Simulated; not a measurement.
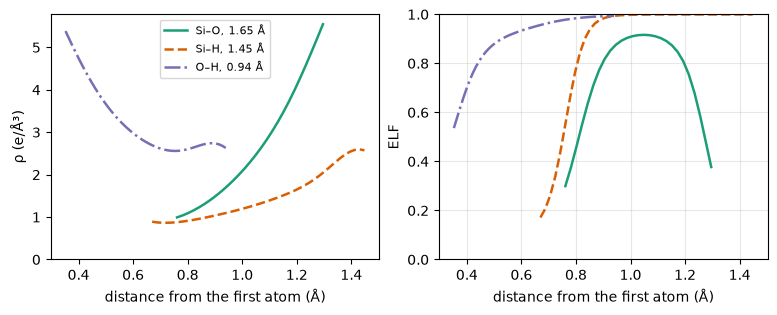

*H₄OSi. Electron density and electron localisation function along straight lines between neighbouring atoms. The curves leave out the atomic cores.*

Not at a stationary point (largest force 1.2 eV/Å).

Computed with RHF/def2-TZVP.

```tsv
atom	x (Å)	y (Å)	z (Å)
Si	0.2358	-0.0148	0.0366
O	0.6048	-0.0995	1.6379
H	-0.0426	-0.1963	2.3117
H	1.6262	0.0431	-0.3636
H	-0.5239	1.1942	-0.3422
H	-0.4799	-1.2082	-0.4618
```

**Compare the contacts.**

Si–O (1.65 Å): the density is about 1.2 e/Å³ at the midpoint; the ELF peaks at about 0.90 between the atoms, as expected for a polar covalent bond.
Si–H (1.45 Å): ρ at the midpoint is about 0.87 e/Å³; the ELF climbs to about 1 towards the hydrogen, as it does in any bond to H.
O–H (0.94 Å): ρ is about 3.9 e/Å³ halfway; the ELF climbs to about 1 towards the hydrogen; a covalent bond by its length.

The run behind this (6 atoms in its input) needed 3 s of wall time on 2 threads of Arm Neoverse V1, with a peak memory of 0.13 GiB. The host was shared with other jobs. The program was a development build.
